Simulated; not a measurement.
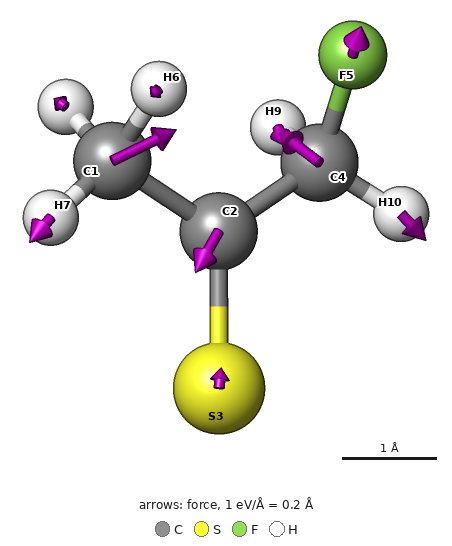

Starting geometry of C$_{3}$H$_{5}$FS with the computed forces as purple arrows. The picture is a ball-and-stick view, seen at a tilt.

The run was meant to prepare an end point of a later path (hydrogen shift) calculation, from a guessed geometry; whether the relaxed structure still is that end point isn't judged here.

The calculation used an electronic-structure code, RKS r2SCAN/def2-SVP. Settings: no spin polarisation; force threshold 0.02 eV/Å; at most 50 steps.

Q: Is this structure relaxed? If not, where do the atoms go?

A: It isn't relaxed: the largest force vector, on a C atom, is 3.98 eV/Å. The final displacements have little in common with the starting forces (cosine between the two patterns 0.05). After 10 accepted moves (11 points after the start) the energy has fallen by 41.9 kJ/mol. Largest force component: 3.5 eV/Å at the start, 0.011 eV/Å at the end. The line search rejected the trial step at point 10 of the run, counted from 0. The forces were under the threshold at step 8 (counted from 0), but the run went on from there. The F atom moves most after the best rigid fit: 0.64 Å. Largest moves by element: F 0.64 Å, H 0.58 Å, S 0.33 Å, C 0.12 Å. Some distances before and after: C–H 1.051 → 1.105 Å, C–H 1.158 → 1.105 Å, C–C 1.532 → 1.491 Å, C–F 1.340 → 1.381 Å. Bond angles that change, for instance: F–C–H 102.0° → 108.9°, C–C–H 116.3° → 109.5°, C–C–S 119.5° → 125.0°. Among other motions, groups turn about C–C by about 40°.

The r2SCAN/def2-SVP relaxation behind this (10 atoms in its input) took 34 s of wall time on 2 threads of Arm Neoverse V2, with a peak memory of 0.15 GiB. Command: `dft run input.yaml --threads 2 --pin off --max-ram 3072MiB --backend cpu --events-out ev --progress --plain --runs-dir out`. The host was shared, and the program was a development build.
